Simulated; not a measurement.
# Vanadium, diamond: HSE06 after PBE

Aim: see what exact exchange does to the levels, and what it costs. Spin polarisation is left out. The cell comes from an earlier PBE relaxation. Exact exchange is dear, so the k-mesh is coarse, and PBE is run on the same mesh for comparison.

Method: DFT, plane waves (420 eV) with PBE-made PAW files, scalar-relativistic; functionals as named at each step, in the unnamed code.

## (1) The structure to begin with

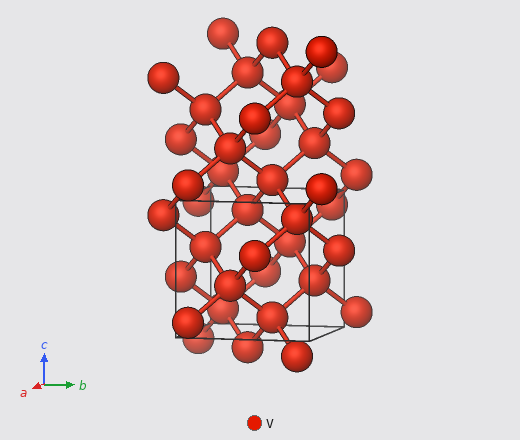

Start, viewed slightly off an axis; vanadium red. 1×1×2 conventional cells are drawn; the run uses a primitive one. Any atoms on the faces are drawn again on the opposite ones, and bonded neighbours outside are added.

As a file:

```cif
data_structure
_symmetry_space_group_name_H-M 'Fd-3m:1'
_symmetry_Int_Tables_number 227
_cell_length_a 5.3136
_cell_length_b 5.3136
_cell_length_c 5.3136
_cell_angle_alpha 90.000
_cell_angle_beta 90.000
_cell_angle_gamma 90.000
_cell_volume 150.03
loop_
_atom_site_label
_atom_site_type_symbol
_atom_site_symmetry_multiplicity
_atom_site_Wyckoff_symbol
_atom_site_fract_x
_atom_site_fract_y
_atom_site_fract_z
_atom_site_occupancy
V1 V 8 b 0.75000 0.75000 0.75000 1
```

## (2) PBE on the coarse mesh

The run with PBE.

The input, input.yaml:

```yaml
crystal:
  lattice:
    - [0.0, 2.6568089625, 2.6568089625]
    - [2.6568089625, 0.0, 2.6568089625]
    - [2.6568089625, 2.6568089625, 0.0]
  atoms:
    - { symbol: V, position: [0.125, 0.125, 0.125] }
    - { symbol: V, position: [0.875, 0.875, 0.875] }
hamiltonian:
  xc: pbe
  pseudopotentials:
    kind: paw
    paw:
      V: "pseudopotentials/V.paw"
basis:
  ecutwfc: 420
  fft_grid_basis: typed
kpoints:
  mp_grid: { grid: [5, 5, 5], shift: [0, 0, 0] }
magnetization:
  spin_polarized: false
scf:
  occupations: { method: fermi_dirac, width: 0.1 }
```

Started as:

```bash
> dft run input.yaml --threads 4 --pin off --max-ram 8192MiB --backend cpu --events-out ev --progress --plain --runs-dir out
```

What it wrote:

```text
Warning: RAYON_NUM_THREADS=4 ignored (pool sized by the plan → 4); use --threads N
Engine: dft, x86_64-unknown-linux-gnu
Pseudopotentials: kind: paw
Pseudopotential: V, paw, valence charge 13, recommended cutoff 420 eV (normal), <dir>
Functional definition: PBE
  parameter kappa = 0.804
  parameter beta = 0.06672455060314922
  exchange = pbe_x(kappa = kappa, mu = beta*pi^2/3)
  correlation = pbe_c(beta = beta)
Crystal: 2 atoms, lattice volume = 37.507 Å³
Basis set: ecut = 420 eV, 725 PW (Γ)
Bands: 17, of which v1, the nominal top of the filled ones, is band 13 counted from 1 (12 counted from 0)
Symmetry: 48 space group operations
Space group: Fd-3m (ITA 227), of the structure as read, at distance tolerance 3.3e-5 Å
k-points: 10 of 125
Non-local potential: V, projectors of the file, l = 0: 3, l = 1: 2, l = 2: 3, l = 3: 1
PAW form: soft (Blöchl's): semilocal exchange-correlation on the pseudo side does not see the compensation charge
PAW one-centre angular grid: V, 590 points (default); XC on 64 Gauss nodes
Initial density: superposition of atomic densities (neutral atoms: chi_scale 0, normalization atom), corrected by the library's trained network
Initial wavefunctions: pseudopotential atomic-orbital guess
Functional: x = pbe(κ = 0.804, μ = 0.2195149727645171), c = pbe(β = 0.06672455060314922)
SCF iter   1: F=—  HF=-5820.097760 eV  |F-HF|=—  |Δ(HF+E_count)|=         —  Δρ=1.05e-2  dr2=3.24e-2  ethr=1.77e-3  ⟨swp⟩=3.3  Hψ=678  notcnv=0
preconditioner: auto → Kerker (q_TF=auto, 2.567 Å⁻¹)  [metal: Δε(μ)=0.017 eV  Ē_g=2.452 eV  σ=0.100 eV  W_gap=0.04  n_scr=14 (ndim 8)  ℏωp=19.2 eV  f_vac=0.000  D(μ)=5.83/eV (n_scr^D=112)]
SCF iter   2: F=—  HF=-5820.095950 eV  |F-HF|=—  |Δ(HF+E_count)|=   1.81e-3  Δρ=6.25e-3  dr2=1.32e-2  ethr=1.25e-4  ⟨swp⟩=1.0  Hψ=250  notcnv=0
SCF iter   3: F=—  HF=-5820.095346 eV  |F-HF|=—  |Δ(HF+E_count)|=   6.04e-4  Δρ=1.09e-3  dr2=7.04e-4  ethr=5.09e-5  ⟨swp⟩=1.6  Hψ=177  notcnv=0
SCF iter   4: F=—  HF=-5820.095300 eV  |F-HF|=—  |Δ(HF+E_count)|=   4.60e-5  Δρ=3.76e-4  dr2=3.59e-5  ethr=2.71e-6  ⟨swp⟩=2.1  Hψ=202  notcnv=0
SCF iter   5: F=—  HF=-5820.095308 eV  |F-HF|=—  |Δ(HF+E_count)|=   7.40e-6  Δρ=1.10e-4  dr2=3.11e-6  ethr=1.38e-7  ⟨swp⟩=2.5  Hψ=285  notcnv=0
SCF iter   6: F=—  HF=-5820.095309 eV  |F-HF|=—  |Δ(HF+E_count)|=   1.39e-6  Δρ=2.41e-5  dr2=1.37e-7  ethr=1.20e-8  ⟨swp⟩=2.0  Hψ=226  notcnv=0
SCF iter   7: F=-5820.095309 eV  HF=-5820.095309 eV  |F-HF|=3.13e-9  |Δ(HF+E_count)|=   1.18e-9  Δρ=4.79e-6  dr2=8.02e-9  ethr=3.85e-10  ⟨swp⟩=2.0  Hψ=345  notcnv=0
SCF 1 converged in 7 iterations: F = -5820.095309 eV  dr2 = 8.02e-9
SCF converged after 7 iterations
Free energy (F): -5820.095309 eV
Harris-Foulkes:  -5820.095309 eV  (|F-HF|=3.13e-9)
Internal energy: -5819.911486 eV  (E = F + TS)
E sigma→0 (E₀):  -5820.003398 eV
Entropy (-TS):   -0.183823 eV (-91.911 meV/atom)
Fermi energy:    11.030954 eV
--- Per-component energies (eV) ---
  E_band       = -426.986609
  E_kinetic    = 673.281222
  E_local      = -2627.072213  (includes V_loc(G=0)·N_el)
  E_nonlocal   = -78.638760
  E_hartree    = 1169.168427
  E_xc         = -256.925585
  E_vxc        = -325.459037  (∫ρ·V_xc dr)
  E_paw        = -2232.669836  (= ΣΔE_a)
  E_vpaw       = -407.429787  (= ΣTr[D̂ρ^β])
  E_aug_tail   = 0.000506  (compensation charges beyond the density's cutoff)
  E_ewald      = -2467.055246
  E_smearing   = -0.183823  (= −TS)
  E_closure    = -0.000000  (closes the sum)
  Σ components = -5820.095309   (vs F -5820.095309, Δ=0.00e0)
```

It took 0.23 s on 4 threads of Intel Xeon 6975P-C (Granite Rapids), shared host; peak memory 0.33 GiB.

## (3) HSE06, coarse mesh

The run with HSE06.

input.yaml, as its differences from that of step 2:

```diff
@@ -9,3 +9,3 @@
 hamiltonian:
-  xc: pbe
+  xc: hse06
   pseudopotentials:
```

Started as:

```bash
> dft run input.yaml --threads 4 --pin off --max-ram 8192MiB --backend cpu --events-out ev --progress --plain --runs-dir out
```

What it wrote:

```text
Warning: RAYON_NUM_THREADS=4 ignored (pool sized by the plan → 4); use --threads N
[... 3 set-up lines as earlier in the session ...]
Functional definition: HSE06
  parameter a = 0.25
  parameter omega = 0.11/bohr
  exchange = pbe_x - a*pbe_x_sr(omega) + a*exact_x_sr(omega)
  correlation = pbe_c
Crystal: 2 atoms, lattice volume = 37.507 Å³
Basis set: ecut = 420 eV, 725 PW (Γ)
Bands: 17, of which v1, the nominal top of the filled ones, is band 13 counted from 1 (12 counted from 0)
[... 2 set-up lines as earlier in the session ...]
k-points: 10 of 125
[... 2 set-up lines as earlier in the session ...]
PAW frozen core: V, regenerated for the run's functional, and the local potential with it (the file was generated under x = pbe(κ = 0.804, μ = 0.2195149727645171), c = pbe(β = 0.06672455060314922))
[... 3 set-up lines as earlier in the session ...]
Functional: x = pbe(κ = 0.804, μ = 0.2195149727645171), c = pbe(β = 0.06672455060314922), warm-up for x = pbe(κ = 0.804, μ = 0.2195149727645171) + 0.25 (exact − pbe) at short range (hse, ω = 0.20786987370883472 Å⁻¹), c = pbe(β = 0.06672455060314922); HSE06 as pw.x's `hse` composes it (authors' and Libxc's form: `xc: wpbeh`)
SCF iter   1: F=—  HF=-5820.102216 eV  |F-HF|=—  |Δ(HF+E_count)|=         —  Δρ=1.05e-2  dr2=3.37e-2  ethr=1.77e-3  ⟨swp⟩=5.2  Hψ=676  notcnv=0
preconditioner: auto → Kerker (q_TF=auto, 2.567 Å⁻¹)  [metal: Δε(μ)=0.017 eV  Ē_g=2.458 eV  σ=0.100 eV  W_gap=0.04  n_scr=14 (ndim 8)  ℏωp=19.2 eV  f_vac=0.000  D(μ)=5.83/eV (n_scr^D=112)]
SCF iter   2: F=—  HF=-5820.099805 eV  |F-HF|=—  |Δ(HF+E_count)|=   2.41e-3  Δρ=6.36e-3  dr2=1.44e-2  ethr=1.30e-4  ⟨swp⟩=2.3  Hψ=323  notcnv=0
iter 3 solved again at ethr=2.37e-6 eV; its pass at ethr=5.52e-5 eV (dr2=6.15e-4 eV) is discarded
SCF iter   3: F=—  HF=-5820.099268 eV  |F-HF|=—  |Δ(HF+E_count)|=   5.36e-4  Δρ=1.10e-3  dr2=5.46e-4  ethr=2.37e-6  ⟨swp⟩=4.4  Hψ=769  notcnv=0
eigensolver tolerance schedule: the retry pair's looser diagonalisation over-reported the residual by 0.13 of it (diagonalisation noise at 0.13 of the residual, at the tolerance the schedule requests for it); recorded, not acted on — ethr = c·dr2/N_el stays at c = 1.0e-1
SCF iter   4: F=—  HF=-5820.099278 eV  |F-HF|=—  |Δ(HF+E_count)|=   1.02e-5  Δρ=3.28e-4  dr2=4.55e-5  ethr=2.10e-6  ⟨swp⟩=2.1  Hψ=321  notcnv=0
SCF iter   5: F=—  HF=-5820.099297 eV  |F-HF|=—  |Δ(HF+E_count)|=   1.82e-5  Δρ=1.10e-4  dr2=2.72e-6  ethr=1.75e-7  ⟨swp⟩=4.3  Hψ=421  notcnv=0
SCF iter   6: F=—  HF=-5820.099299 eV  |F-HF|=—  |Δ(HF+E_count)|=   2.05e-6  Δρ=4.18e-5  dr2=5.70e-7  ethr=1.05e-8  ⟨swp⟩=3.9  Hψ=477  notcnv=0
SCF iter   7: F=—  HF=-5820.099299 eV  |F-HF|=—  |Δ(HF+E_count)|=   7.32e-8  Δρ=3.43e-6  dr2=1.83e-9  ethr=2.19e-9  ⟨swp⟩=3.6  Hψ=392  notcnv=0
SCF iter   8: F=—  HF=-5820.099299 eV  |F-HF|=—  |Δ(HF+E_count)|=   1.25e-8  Δρ=4.13e-6  dr2=7.64e-9  ethr=7.03e-12  ⟨swp⟩=5.4  Hψ=614  notcnv=0
SCF iter   9: F=-5820.099299 eV  HF=-5820.099299 eV  |F-HF|=3.71e-10  |Δ(HF+E_count)|=   1.68e-9  Δρ=1.04e-6  dr2=4.46e-10  ethr=7.03e-12  ⟨swp⟩=4.0  Hψ=415  notcnv=0
SCF 1 converged in 9 iterations: F = -5820.099299 eV  dr2 = 4.46e-10
Initial density: handed on by an earlier stage of this run
Initial wavefunctions: those handed on with the density
Functional: x = pbe(κ = 0.804, μ = 0.2195149727645171) + 0.25 (exact − pbe) at short range (hse, ω = 0.20786987370883472 Å⁻¹), c = pbe(β = 0.06672455060314922); HSE06 as pw.x's `hse` composes it (authors' and Libxc's form: `xc: wpbeh`)
Exchange kernel: α = 0.2500, screened, ω = 0.2079 Å⁻¹, Wigner–Seitz truncation, v(0) = 1041.5371 eV·Å³, q-mesh 5×5×5, nearest image of the exchange supercell L = 18.79 Å, pair-density grid 18×18×18, without the augmentation charges, whose exchange is taken in its separable form by FFT convolution over the k-point mesh (sized by the pseudopotential files, 24×24×24 at the most), smooth part of the exact exchange by density-matrix convolution
Frozen-core exchange: fock
iter 1 solved again at ethr=3.40e-4 eV; its pass at ethr=1.00e-1 eV (dr2=8.83e-2 eV) is discarded
SCF iter   1: F=—  HF=-5816.060798 eV  |F-HF|=—  |Δ(HF+E_count)|=         —  Δρ=2.32e-2  dr2=2.04e-1  ethr=3.40e-4  ⟨swp⟩=4.7  Hψ=857  notcnv=0
eigensolver tolerance schedule calibrated: the retry pair's looser diagonalisation under-reported the residual by θ = 0.52 (0.21/decade); ethr = c·dr2/N_el runs at the constant in force after the calibration composes with the one it found (an armed cap, an earlier calibration), c = 2.2e-2
preconditioner: auto → Kerker (q_TF=auto, 2.567 Å⁻¹)  [metal: Δε(μ)=0.020 eV  Ē_g=3.115 eV  σ=0.100 eV  W_gap=0.05  n_scr=14 (ndim 8)  ℏωp=19.2 eV  f_vac=0.000  D(μ)=4.65/eV (n_scr^D=64)]
SCF iter   2: F=—  HF=-5815.996695 eV  |F-HF|=—  |Δ(HF+E_count)|=   6.41e-2  Δρ=4.30e-3  dr2=1.05e-2  ethr=1.58e-4  ⟨swp⟩=4.0  Hψ=568  notcnv=0
SCF iter   3: F=—  HF=-5816.018929 eV  |F-HF|=—  |Δ(HF+E_count)|=   2.22e-2  Δρ=5.14e-3  dr2=5.78e-3  ethr=4.61e-6  ⟨swp⟩=4.8  Hψ=594  notcnv=0
SCF iter   4: F=—  HF=-5816.017950 eV  |F-HF|=—  |Δ(HF+E_count)|=   9.79e-4  Δρ=2.64e-3  dr2=3.11e-3  ethr=4.09e-6  ⟨swp⟩=3.3  Hψ=388  notcnv=0
SCF iter   5: F=—  HF=-5816.024128 eV  |F-HF|=—  |Δ(HF+E_count)|=   6.18e-3  Δρ=2.27e-3  dr2=1.81e-3  ethr=7.46e-7  ⟨swp⟩=4.9  Hψ=588  notcnv=0
SCF iter   6: F=—  HF=-5816.026470 eV  |F-HF|=—  |Δ(HF+E_count)|=   2.34e-3  Δρ=1.46e-3  dr2=9.85e-4  ethr=6.19e-7  ⟨swp⟩=4.7  Hψ=491  notcnv=0
SCF iter   7: F=—  HF=-5816.028318 eV  |F-HF|=—  |Δ(HF+E_count)|=   1.85e-3  Δρ=6.40e-4  dr2=1.04e-4  ethr=3.71e-7  ⟨swp⟩=4.9  Hψ=595  notcnv=0
SCF iter   8: F=-5816.028316 eV  HF=-5816.028330 eV  |F-HF|=1.40e-5  |Δ(HF+E_count)|=   1.13e-5  Δρ=2.14e-4  dr2=1.91e-5  ethr=7.33e-8  ⟨swp⟩=4.9  Hψ=577  notcnv=0
SCF 2 stopped early in 8 iterations: F = -5816.028316 eV  dr2 = 1.91e-5
hybrid outer 1: dexx = +7.670e-2 eV, tail = 2.37e-4 eV
Exchange kernel: α = 0.2500, screened, ω = 0.2079 Å⁻¹, Wigner–Seitz truncation, v(0) = 1041.5371 eV·Å³, q-mesh 5×5×5, nearest image of the exchange supercell L = 18.79 Å, pair-density grid 18×18×18, without the augmentation charges, whose exchange is taken in its separable form by FFT convolution over the k-point mesh (sized by the pseudopotential files, 24×24×24 at the most), smooth part of the exact exchange by density-matrix convolution
Frozen-core exchange: fock
SCF iter   1: F=—  HF=-5816.026959 eV  |F-HF|=—  |Δ(HF+E_count)|=         —  Δρ=2.47e-4  dr2=1.57e-5  ethr=4.56e-6  ⟨swp⟩=4.6  Hψ=422  notcnv=0
preconditioner: auto → Kerker (q_TF=auto, 2.567 Å⁻¹)  [metal: Δε(μ)=0.112 eV  Ē_g=3.097 eV  σ=0.100 eV  W_gap=0.26  n_scr=14 (ndim 8)  ℏωp=19.2 eV  f_vac=0.000  D(μ)=4.29/eV (n_scr^D=58)]
SCF iter   2: F=—  HF=-5816.026974 eV  |F-HF|=—  |Δ(HF+E_count)|=   1.47e-5  Δρ=1.95e-4  dr2=7.95e-6  ethr=5.16e-8  ⟨swp⟩=4.3  Hψ=466  notcnv=0
iter 3 solved again at ethr=2.68e-9 eV; its pass at ethr=2.88e-8 eV (dr2=6.97e-7 eV) is discarded
SCF iter   3: F=—  HF=-5816.026975 eV  |F-HF|=—  |Δ(HF+E_count)|=   1.28e-6  Δρ=4.78e-5  dr2=7.73e-7  ethr=2.68e-9  ⟨swp⟩=2.5  Hψ=783  notcnv=0
SCF iter   4: F=—  HF=-5816.026975 eV  |F-HF|=—  |Δ(HF+E_count)|=   2.11e-7  Δρ=1.23e-5  dr2=1.05e-7  ethr=2.67e-9  ⟨swp⟩=3.8  Hψ=400  notcnv=0
SCF iter   5: F=-5816.026975 eV  HF=-5816.026975 eV  |F-HF|=2.04e-8  |Δ(HF+E_count)|=   2.51e-7  Δρ=9.36e-6  dr2=2.92e-8  ethr=2.00e-10  ⟨swp⟩=4.7  Hψ=586  notcnv=0
SCF 3 converged in 5 iterations: F = -5816.026975 eV  dr2 = 2.92e-8
hybrid outer 2: dexx = +2.590e-5 eV, tail = 2.77e-7 eV, Δε = 4.18e-3 eV (about 2.42e-4 eV left of the loop's levels)
hybrid SCF converged: 2 outer / 13 inner (+9 warm-up), last move |dexx| = 2.59e-5 eV, tail = 2.77e-7 eV
Stability not checked: this state was not tested for a lower state beside it, because the functional holds exact exchange (a hybrid, or Hartree-Fock), whose exchange loop this test does not read (fock_operator; see scf.lower_state_search)
Free energy (F): -5816.026975 eV
Frozen-core exchange: fock
Harris-Foulkes:  -5816.026975 eV  (|F-HF|=2.04e-8)
Internal energy: -5815.887830 eV  (E = F + TS)
E sigma→0 (E₀):  -5815.957402 eV
Entropy (-TS):   -0.139145 eV (-69.573 meV/atom)
Fermi energy:    10.960414 eV
--- Per-component energies (eV) ---
  E_band       = -491.080871
  E_kinetic    = 674.213662
  E_local      = -2615.323339  (includes V_loc(G=0)·N_el)
  E_nonlocal   = -82.106517
  E_hartree    = 1160.156176
  E_xc         = -206.017420
  E_vxc        = -258.795843  (∫ρ·V_xc dr)
  E_exx        = -91.367706  (= α·E_x^exact, valence–valence)
  E_paw        = -2188.026601  (= ΣΔE_a)
  E_vpaw       = -346.637771  (= ΣTr[D̂ρ^β])
  E_aug_tail   = 0.000505  (compensation charges beyond the density's cutoff)
  E_ewald      = -2467.055246
  E_core_change = -0.361344  (= ΣΔE_core)
  E_smearing   = -0.139145  (= −TS)
  E_closure    = -0.000000  (closes the sum)
  Σ components = -5816.026975   (vs F -5816.026975, Δ=-9.09e-13)
--- Band table (eV; the first three rows and the last of 10) ---
  k-point 0: bands = ["-57.7121", "-57.0729", "-30.1296", "-30.1296", "-30.1296", "-29.2403", "-29.2403", "-29.2403", "4.8319", "9.9108", "9.9108", "10.1204", "10.1204", "10.1204", "12.8472", "12.8472"]
  k-point 1: bands = ["-57.6682", "-57.1181", "-30.1747", "-30.1747", "-30.1412", "-29.2373", "-29.1941", "-29.1941", "5.6490", "9.4998", "9.4998", "10.1939", "10.7741", "10.7741", "11.9725", "12.9122"]
  k-point 2: bands = ["-57.5752", "-57.2132", "-30.2391", "-30.2391", "-30.1647", "-29.2292", "-29.1273", "-29.1273", "7.6537", "9.7200", "9.7200", "9.8463", "10.4752", "10.4752", "10.9457", "13.8211"]
  k-point 9: bands = ["-57.4747", "-57.3151", "-30.3845", "-30.3361", "-29.8430", "-29.5391", "-29.0337", "-28.9956", "8.2009", "8.5024", "10.2719", "10.5321", "11.0554", "11.2157", "11.9203", "13.0482"]
  guard bands above this table: 1 of the run's 17 bands, where the rule asks 2: the bands that hold charge and the lowest empty level above them stay in the table. The solve was not asked for them (output.publish_guard_bands: true or output.eigenvalues: true publishes all)
```

Run time: 2.9 s. Hardware: 4 threads of Intel Xeon 6975P-C (Granite Rapids), shared host; peak memory 0.78 GiB.

## (4) Side by side

| functional | gap on the mesh | Fermi energy (eV) | SCF cycles | exchange loops | CPU time |
| --- | --- | --- | --- | --- | --- |
| PBE | none (levels filled in part) | 11.031 | 7 | - | 0.44 s |
| HSE06 | none (levels filled in part) | 10.960 | 22 | 2 | 8.4 s |

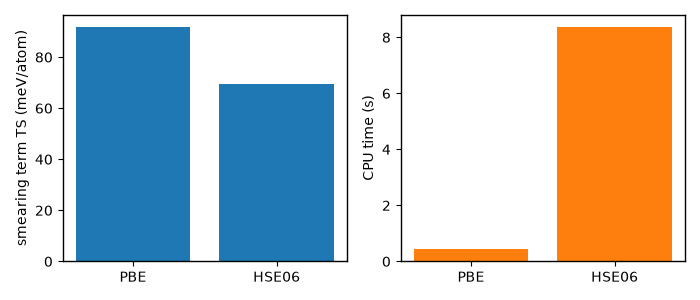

Smearing term and CPU time by functional.

## (5) Summary of results

| quantity | value |
| --- | --- |
| PBE: gap | none (levels filled in part) |
| HSE06: gap | none (levels filled in part) |
| HSE06: SCF cycles, exchange loops | 22, 2 |
| HSE06: CPU time over that of PBE | 19 |

Both PBE and HSE06 leave levels filled in part. HSE06 cost 19 times the CPU time of PBE. The exchange operator of HSE06 was renewed in 2 outer loops. The total energies in the logs cannot be compared from one functional to another.
